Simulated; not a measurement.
System: HfSn₃O₈, space group Cmmm (No. 65) (cell built by us, not taken from a database).

The given structure:
```yaml
crystal:
  lattice:
    - [3.61777, -5.06812, 0.00000]
    - [3.61777, 5.06812, 0.00000]
    - [0.00000, 0.00000, 3.54977]
  atoms:
    - { symbol: Sn, position: [0.00000, 0.50000, 0.00000] }
    - { symbol: O, position: [0.37456, 0.12518, 0.50000] }
    - { symbol: O, position: [0.12518, 0.37456, 0.50000] }
    - { symbol: Hf, position: [0.50000, 0.50000, 0.50000] }
    - { symbol: O, position: [0.87459, 0.12541, 0.00000] }
    - { symbol: O, position: [0.62538, 0.37462, 0.00000] }
    - { symbol: Sn, position: [0.00000, 0.00000, 0.50000] }
    - { symbol: O, position: [0.37462, 0.62538, 0.00000] }
    - { symbol: O, position: [0.12541, 0.87459, 0.00000] }
    - { symbol: Sn, position: [0.50000, 0.00000, 0.00000] }
    - { symbol: O, position: [0.87482, 0.62544, 0.50000] }
    - { symbol: O, position: [0.62544, 0.87482, 0.50000] }
```

Computed with an electronic-structure code: Born effective charges by linear response at the zone centre, in units of the proton charge, Cartesian axes of the given cell; DFT, r2SCAN, plane waves, PAW. Level: r2SCAN, no spin polarisation.

| setting | value |
| --- | --- |
| periodic directions | 3 |
| potentials | PAW |
| wave cutoff | 500 eV |
| k mesh | 4×4×6 |

Describe the result: the mean Born effective charge of each atom. The cases: Sn 1; O 1; O 2; Hf; O 3; O 4; Sn 2; O 5; O 6; Sn 3; O 7; O 8.

The largest in size is that of Hf, 5.55 e, and the charges add up to 0.00 e. O 4 and O 5 are equally anisotropic; for O 4: its diagonal components run from −2.89 to −2.29 e.

```csv
atom,mean Born effective charge (e),Born charge xx (e),Born charge zz (e)
Sn 1,4.61,4.599,4.565
O 1,-2.39,-2.505,-2.275
O 2,-2.39,-2.505,-2.275
Hf,5.55,5.484,5.646
O 3,-2.28,-2.326,-2.217
O 4,-2.59,-2.288,-2.891
Sn 2,4.54,4.566,4.541
O 5,-2.59,-2.288,-2.891
O 6,-2.28,-2.326,-2.217
Sn 3,4.61,4.599,4.565
O 7,-2.39,-2.505,-2.275
O 8,-2.39,-2.505,-2.275
```

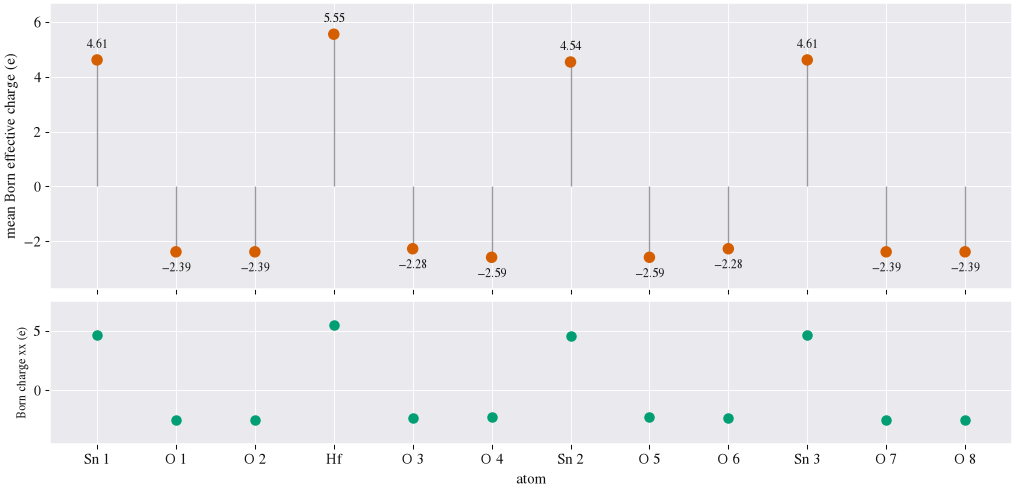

Limits of the calculation: empty bands loosely converged; reference bands not vouched for.

The run behind this (12 atoms in its input) took 2 min (wall time) on one NVIDIA H100 GPU, with 2 threads of AMD EPYC 7R13 (Zen 3). The host was shared, so the time is rough. The program was a development build.
